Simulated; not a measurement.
# CH₇MoN₃ (SMILES [CH3][Mo](=[NH])(=[NH])[NH2]): what the fields show

Input file:

```
crystal:
  periodic: [false, false, false]
  atoms:
    - symbol: C
      position_ang: [-1.524018, 0.692428, 0.350715]
    - symbol: Mo
      position_ang: [0.380265, -0.130076, -0.081427]
    - symbol: N
      position_ang: [0.970232, -0.695562, 1.441739]
    - symbol: N
      position_ang: [1.280289, 1.179502, -0.761844]
    - symbol: "N"
      position_ang: [0.189005, -1.584761, -1.346144]
    - symbol: H
      position_ang: [-2.168564, -0.089425, 0.783036]
    - symbol: H
      position_ang: [-1.446665, 1.522896, 1.068227]
    - symbol: H
      position_ang: [-1.976792, 1.070199, -0.579822]
    - symbol: H
      position_ang: [1.606479, -0.731671, 2.234538]
    - symbol: H
      position_ang: [2.035263, 1.859432, -0.810535]
    - symbol: H
      position_ang: [0.199407, -2.565421, -1.078551]
    - symbol: H
      position_ang: [0.377056, -1.491555, -2.340804]
basis:
  gaussian:
    orbitals: def2-TZVPD
hamiltonian:
  xc: {name: PBE0}
output: {forces: true, orbitals: {seedname: orbitals}}
```

Command:

```sh
dft run input.yaml --threads 2 --pin off --max-ram 5220MiB --events-out events.jsonl --progress --plain --runs-dir runs
```

Geometry: PBE0-D4/def2-SVP; core potentials replace the inner electrons of Mo.

Computed with isolated molecule in a Gaussian basis; Kohn-Sham density functional theory, functional PBE0.

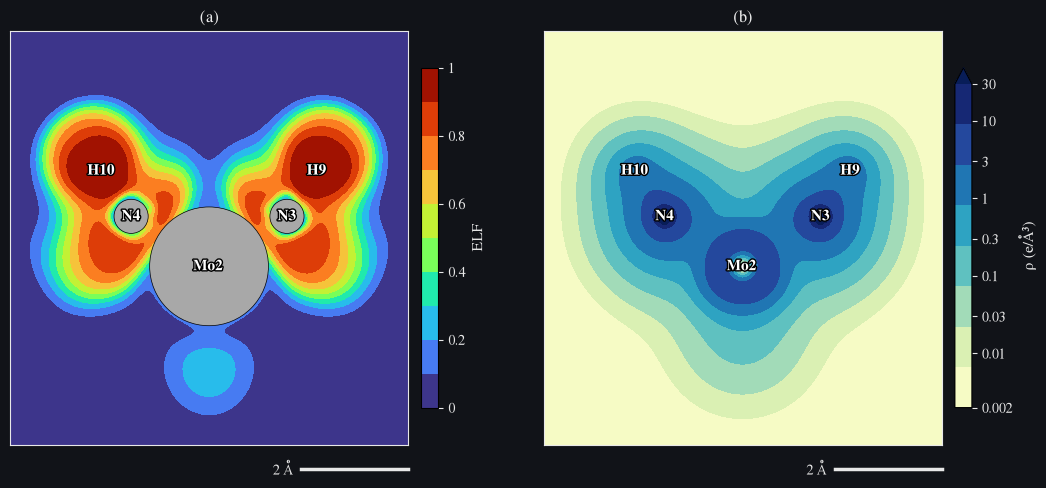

Figure 1. (a) electron localisation function; (b) electron density on the plane of atoms N3, Mo2 and N4. Grey discs cover the atomic cores in the ELF map.

What does the map show?

Answer.
- Atoms in the plane: Mo, N and H.
- Mo–N (1.73 Å): the density is about 1.7 e/Å³ at the midpoint; the ELF peaks at about 0.75 in the valence shell of N, 0.5 Å from its nucleus, and drops to about 0.35 between the two atoms.
- N–H (1.02 Å): the density is about 2.8 e/Å³ at the midpoint; the ELF climbs to about 1 towards the hydrogen, as it does in any bond to H: an ordinary covalent bond to hydrogen.

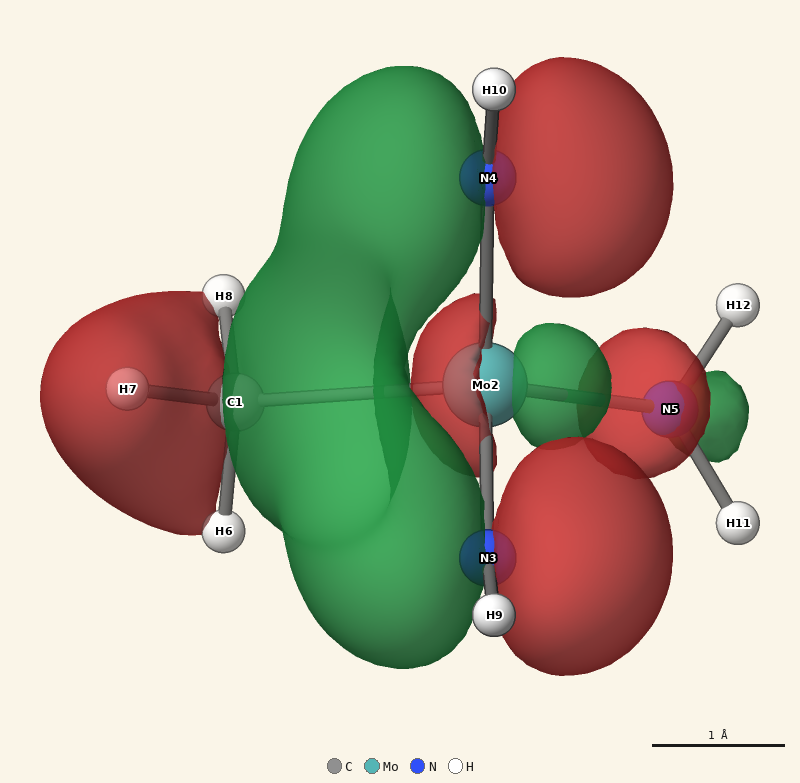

Figure 2. One frontier orbital at ±0.1 Å⁻³ᐟ² (green and red are the two phases), seen from one side.

Which orbital is it: HOMO or LUMO?

Answer. The HOMO, at −7.43 eV. By Hirshfeld shares it lies mainly on N3 (about 25 %), N4 (about 25 %), C1 (about 20 %) and Mo2 (about 20 %).

Timing: the run behind this (12 atoms in its input) took 11 s of wall time on 2 threads of Arm Neoverse V1. The host was shared with other jobs. The program was a development build.
